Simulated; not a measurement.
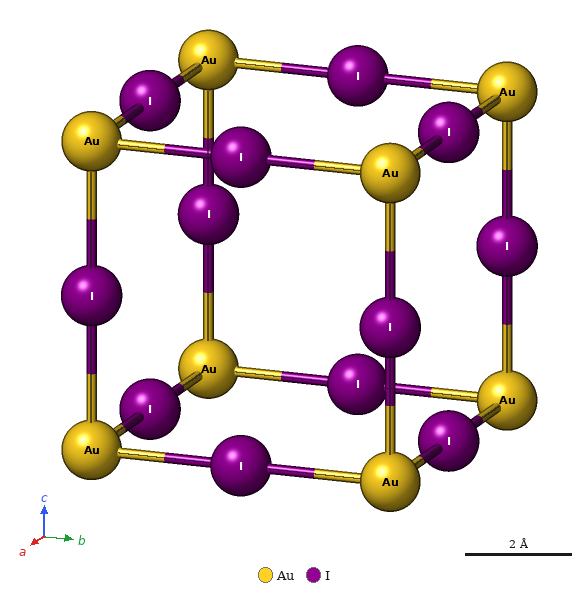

Drawn in the ball-and-stick manner and seen slightly off an axis. The simulation cell is outlined; an atom on or near a face, edge or corner is repeated at each equivalent position.

The run was set up as follows:
```yaml
crystal:
  lattice:
    - [6.0573150425, 0.0, 0.0]
    - [0.0, 6.0573150425, 0.0]
    - [0.0, 0.0, 6.0573150425]
  atoms:
    - { symbol: Au, position: [0.0, 0.0, 0.0] }
    - { symbol: I, position: [0.5, 0.0, 0.0] }
    - { symbol: I, position: [0.0, 0.0, 0.5] }
    - { symbol: I, position: [0.0, 0.5, 0.0] }
basis:
  ecutwfc: 420
  ecutrho_ratio: 4
kpoints:
  mp_grid: { grid: [6, 6, 6] }
hamiltonian:
  xc: pbe
scf:
  occupations: { method: gaussian, width: 0.05 }
output:
  forces: true
  stress: true
  eigenvalues: true
```
Run as:
```sh
dft run input.yaml --threads 2 --pin off --max-ram 2662MiB --backend cpu --events-out ev --progress --plain --runs-dir out
```

Level of theory and settings: DFT PBE, scalar-relativistic, plane waves, PAW, a kinetic-energy cutoff of 420 eV, k-points on a 6×6×6 grid, Gaussian smearing of 0.05 eV, no spin polarisation.

What is the electronic character?

A metal: bands cross the Fermi level.

State the hydrostatic pressure.

The computed pressure is -3.0 GPa (stretched: it would shrink).

The model was built from a structure type filled with these elements by a generator (whether the compound takes this form wasn't checked). The cell was then strained or its atoms displaced on purpose. It was run through an electronic-structure code as a DFT input.

The PBE single point behind this (4 atoms in its input) took 4.3 s of wall time on 2 threads of Arm Neoverse V2, with a peak memory of 0.54 GiB. The host was shared, and the program was a development build.
